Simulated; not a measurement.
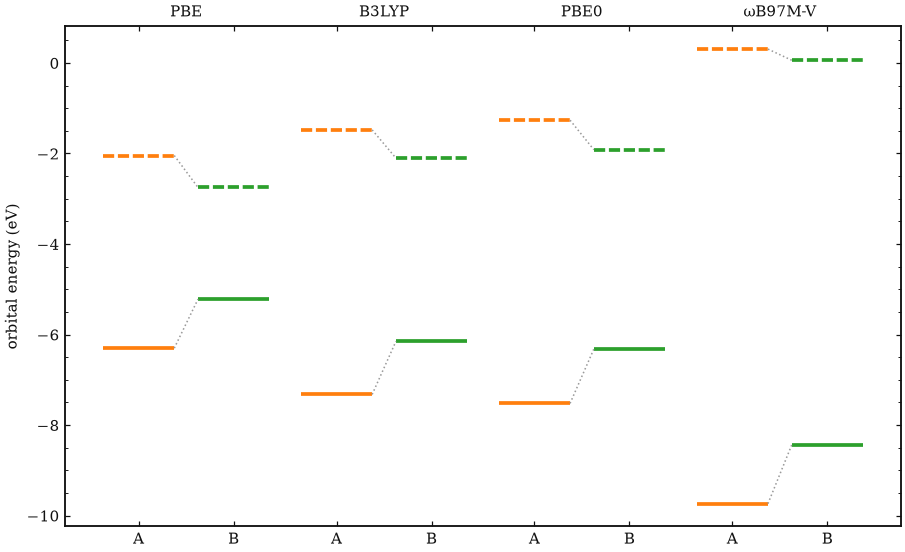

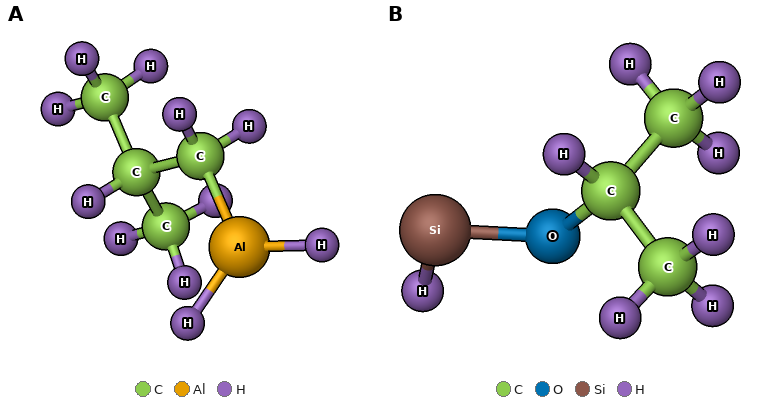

One change: A, C₄H₁₁Al (SMILES CC(C)[CH2][AlH2]), becomes B, C₃H₈OSi (SMILES CC(C)O[SiH]). CH₄Al (bound through C) on C is replaced by SiHO (bound through O). HOMO (solid) and LUMO (dashed) computed in def2-TZVPP at PBE0-D4/def2-TZVP geometries, both minima by their frequencies, gas phase. Empty levels above zero depend strongly on the basis.

What does the change do to HOMO and LUMO?

Answer. PBE: the HOMO rises by 1.08 eV, the LUMO falls by 0.71 eV, and the separation goes from 4.26 to 2.47 eV. B3LYP: the HOMO rises by 1.17 eV, the LUMO falls by 0.62 eV, and the separation goes from 5.84 to 4.05 eV. PBE0: the HOMO rises by 1.20 eV, the LUMO falls by 0.65 eV, and the separation goes from 6.26 to 4.41 eV. ωB97M-V: the HOMO rises by 1.30 eV, the LUMO falls by 0.25 eV, and the separation goes from 10.04 to 8.50 eV.

Do the functionals agree on the effect?

Answer. They agree on the direction for both levels; the HOMO shift lies between 1.08 and 1.30 eV and the LUMO shift between −0.71 and −0.25 eV, while the separations themselves differ by up to 6.0 eV between functionals.

Caveats: one conformer of each flexible molecule.
